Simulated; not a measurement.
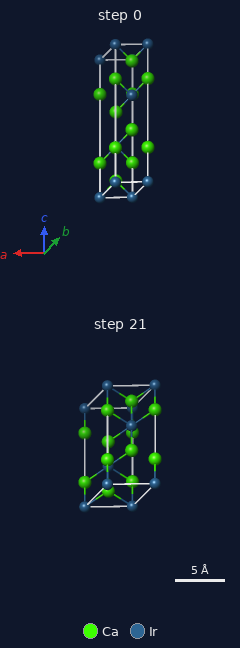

The structure of a crystal of Ca2Ir (a generated structure, set up in R-3m) (coarse preliminary run) before (top) and after (bottom) a relaxation, at one scale.

The picture is a ball-and-stick view of the conventional cell (3 times the calculation's cell), seen from a free direction. Lengths and directions refer to the drawn axes.

All numbers below come from an electronic-structure code, DFT PBE, scalar-relativistic, plane waves, PAW. Settings: plane-wave cutoff 420 eV; k-point mesh 6 × 6 × 6; occupations gaussian; smearing width 0.1 eV; no spin polarisation; cell and atoms relaxed; force threshold 0.04 eV/Å; at most 70 steps.

Q: Describe what moved and what it gained.

A: Over 18 accepted moves (21 points after the start) the energy falls by 1838 meV per atom. Largest force component: 5.6 eV/Å at the start, 0.00048 eV/Å at the end. Pressure: 65.21 GPa at the start and 0.02 GPa at the end. At 3 points the geometry stayed and the basis and grid were re-selected for the new cell (energy shift of 70.6 meV per atom at most each time). The atoms keep their places relative to the cell (all moves are under 0.005 Å). The drawn cell changes as follows: a = b 3.314 → 4.859 Å (+46.6 %), c 16.720 → 11.948 Å (−28.5 %); the volume changes by +53.6 %. Among the contacts that change: Ca–Ca 3.314 → 4.859 Å, Ca–Ir 4.180 → 2.985 Å, Ca–Ir 2.367 → 2.977 Å, Ca–Ca 3.380 → 3.442 Å. New near contacts form: Ca–Ir (4.18 → 2.99 Å). Among the angles between lasting bonds that change: Ir–Ca–Ir 88.9° → 109.4°, Ca–Ir–Ca 91.1° → 70.6°, Ca–Ir–Ca 88.9° → 109.4°. The space group, which depends on the tolerance, stays R-3m (No. 166). The run took 21 s on 1 thread of AMD EPYC 9R45 96-Core Processor (Zen 5), on a shared host, peak memory 0.45 GiB.
